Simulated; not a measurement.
# C2H11NSi2 (SMILES C[SiH](N)C[SiH3]): what the fields show

Input file:

```
crystal:
  periodic: [false, false, false]
  atoms:
    - { symbol: C, position_ang: [-1.0427, -1.5388, -0.5623] }
    - { symbol: Si, position_ang: [0.4708, -0.5566, -0.2708] }
    - { symbol: "N", position_ang: [1.518, -0.8332, -1.5806] }
    - { symbol: C, position_ang: [0.3107, 1.2779, -0.0818] }
    - { symbol: Si, position_ang: [-0.6236, 1.5472, 1.5088] }
    - { symbol: H, position_ang: [-1.632, -1.0778, -1.4389] }
    - { symbol: H, position_ang: [-0.8566, -2.548, -0.7685] }
    - { symbol: H, position_ang: [-1.7237, -1.4328, 0.2823] }
    - { symbol: H, position_ang: [1.1964, -1.1067, 0.9307] }
    - { symbol: H, position_ang: [1.66951, 0.08928, -2.07391] }
    - { symbol: H, position_ang: [1.02533, -1.39133, -2.27998] }
    - { symbol: H, position_ang: [1.2205, 1.7934, -0.0658] }
    - { symbol: H, position_ang: [-0.3974, 1.6984, -0.9262] }
    - { symbol: H, position_ang: [0.1532, 1.0744, 2.6912] }
    - { symbol: H, position_ang: [-0.8452, 2.9941, 1.7264] }
    - { symbol: H, position_ang: [-1.9491, 0.9281, 1.5697] }
basis:
  gaussian: { orbitals: def2-SVP }
hamiltonian:
  xc: b3lyp
  dispersion: d4
relax:
  f_tol: 0.015
  max_steps: 40
output:
  orbitals: {}
```

Launched as:

```sh
dft run input.yaml --threads 2 --pin off --max-ram 3072MiB --backend cpu --events-out ev --progress --plain --runs-dir out
```

The fields are those of the relaxed geometry.

These are results of RKS B3LYP-D4/def2-SVP, not measurements.

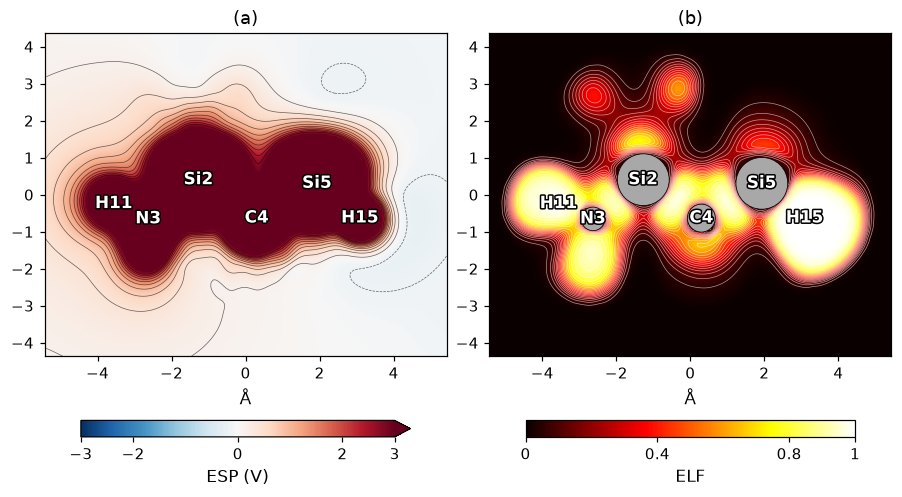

Figure 1. (a) electrostatic potential; (b) electron localisation function on the plane of atoms C4, Si5 and H15. Grey discs cover the atomic cores in the ELF map.

What do the fields say about this system?

Answer. Atoms in the plane: Si, N, C and H. Si–N (1.74 Å): the ELF peaks at about 0.95 between the atoms (a shared but strongly polarised pair). C–Si (1.89 Å): the ELF peaks at about 0.95 between the atoms; localised, covalent bonding. N–H (1.02 Å): the ELF climbs to about 1 towards the hydrogen, as it does in any bond to H (an ordinary covalent bond to hydrogen). Si–H (1.49 Å): the ELF climbs to about 1 towards the hydrogen. The potential has no marked negative region in this plane.

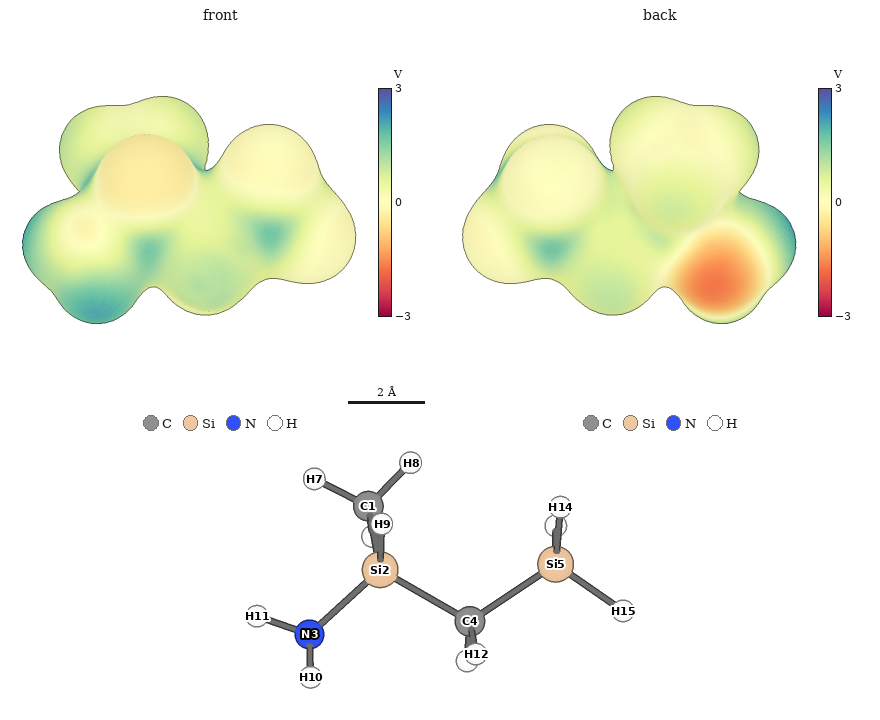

Figure 2. The electrostatic potential painted on the density surface at 0.004 e/bohr³, seen from the front and from behind; the colour scale runs from red (negative) to blue (positive). The bare structure is drawn below in the same view.

Describe the electrostatic potential map.

Answer. The most negative region (about −1.6 V) lies over N3, the most positive (about +2.0 V) over H10 and H11. N3 is a likely acceptor of a hydrogen bond.

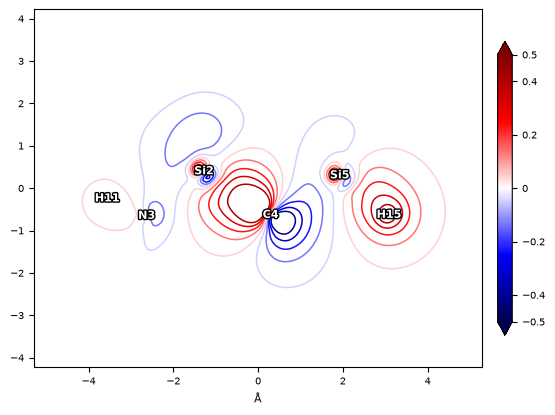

Figure 3. The HOMO−1 on the plane of atoms C4, Si5 and H15 (values in Å⁻³ᐟ²; the overall sign is arbitrary).

Where does this orbital lie, and at what energy?

Answer. Its weight (Hirshfeld) is mainly on C4 (about 30 %), Si2 (about 20 %), C1 (about 10 %), Si5 (about 10 %) and H15 (about 10 %). Its energy is −8.25 eV.

Cost: the B3LYP-D4/def2-SVP relaxation behind this (16 atoms in its input) took 84 s on 2 threads of Arm Neoverse V1, with a peak memory of 0.34 GiB. The host was shared with other jobs. The program was a development build.
